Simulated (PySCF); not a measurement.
## Frequency calculation of BBrF3 (charge −1)

The run: frequency calculation of BBrF3, charge −1. Method and program: PBE0-D3(BJ)/def2-SVPD harmonic vibrations by differences of gradients, gas phase (PySCF 2.14.0).

The geometry comes from this level: PBE0-D3(BJ)/def2-SVPD.

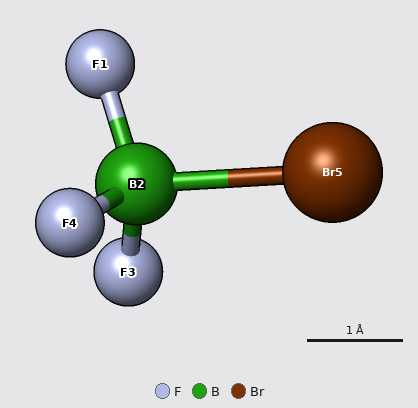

The input geometry (ball-and-stick view, seen at a tilt; atoms are numbered from 1 in the order of the input).

The input:
```
{"job": {"kind": "irdft", "xc": "PBE0", "basis": "def2-SVPD", "disp": "d3bj", "grid": 2}, "charge": -1, "multiplicity": 1, "parts": [{"atoms": "0-3", "charge": 0, "multiplicity": 1}, {"atoms": "4-4", "charge": -1, "multiplicity": 1}]}
F     -0.584247    -0.288214     1.120523
B     -0.364804     0.253785    -0.131523
F     -0.226204    -0.723789    -1.097715
F      0.706042     1.128369    -0.131028
Br    -2.105808     1.392295    -0.636877
```

The first line tells a small driver script what to run in PySCF; the rest is the geometry in Å.

Launched with:
```bash
OMP_NUM_THREADS=1 python <driver script> task.json out
```

The program's output:
```
coarse grid: 28416 points
cycle   1  E = -2897.5982605505  dE = -8.239e-01  |g| = 7.290e-01  |ddm| = 3.233e+00
cycle   2  E = -2897.5351742777  dE =  6.309e-02  |g| = 1.006e+00  |ddm| = 1.465e+00
cycle   3  E = -2897.6921901785  dE = -1.570e-01  |g| = 4.057e-02  |ddm| = 6.999e-01
cycle   4  E = -2897.6926429755  dE = -4.528e-04  |g| = 2.151e-02  |ddm| = 1.125e-01
cycle   5  E = -2897.6927231408  dE = -8.017e-05  |g| = 3.621e-03  |ddm| = 2.988e-02
cycle   6  E = -2897.6927245020  dE = -1.361e-06  |g| = 7.100e-04  |ddm| = 4.136e-03
final grid: 59096 points
cycle   7  E = -2897.6927551385  dE = -1.461e-08  |g| = 7.219e-04  |ddm| = 2.529e-03
cycle   8  E = -2897.6927551148  dE =  2.371e-08  |g| = 7.786e-04  |ddm| = 2.042e-03
cycle   9  E = -2897.6927552869  dE = -1.721e-07  |g| = 5.763e-05  |ddm| = 1.118e-03
cycle  10  E = -2897.6927552874  dE = -5.389e-10  |g| = 8.297e-06  |ddm| = 5.945e-05
```

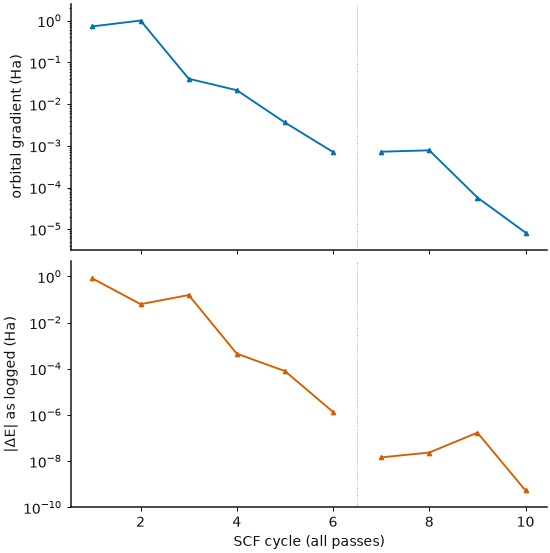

Convergence of the self-consistent field: orbital gradient and size of the energy change against the SCF cycle. The dotted line marks the change from a coarse to the final integration grid. The first 6 cycles use a coarse grid, the final grid takes over at cycle 7, and the field converges after 10 cycles in all.

```
converged SCF energy = -2897.6927552874

mode    cm-1     km/mol
  1     239.2      0.34
  2     243.7      0.37
  3     250.6      9.50
  4     454.5      1.40
  5     456.3      1.33
  6     620.7    207.24
  7     841.8    484.91
  8    1146.1    294.26
  9    1149.3    294.48
```

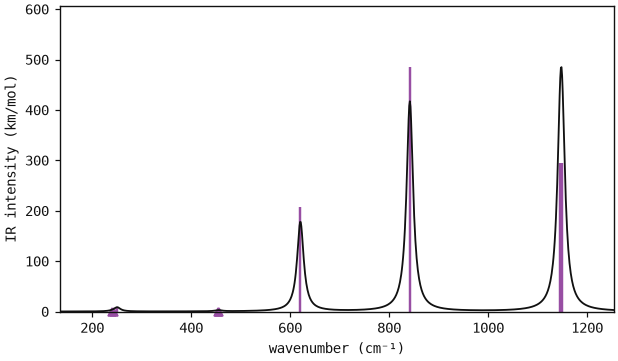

Harmonic infrared spectrum, unscaled: sticks (degenerate modes added up, dark ones marked on the axis) with a Lorentzian envelope of 16 cm⁻¹ full width, scaled to the tallest stick. 9 modes from 239 to 1149 cm⁻¹, none imaginary. The strongest line is at 842 cm⁻¹ (485 km/mol). All modes, in cm⁻¹ (km/mol): 239 (0.3), 244 (0.4), 251 (9.5), 454 (1.4), 456 (1.3), 621 (207), 842 (485), 1146 (294), 1149 (294).

Key numbers:

```json
{"quantity": "outcome", "value": "converged"}
{"quantity": "total energy", "value": "−2897.692755 hartree"}
{"quantity": "hardware", "value": "1 CPU thread, shared host"}
{"quantity": "wall time", "value": "1.9 min"}
{"quantity": "peak memory", "value": "0.73 GiB"}
```

Hardware: one thread of AMD EPYC 9R45. The machine was shared with other jobs.
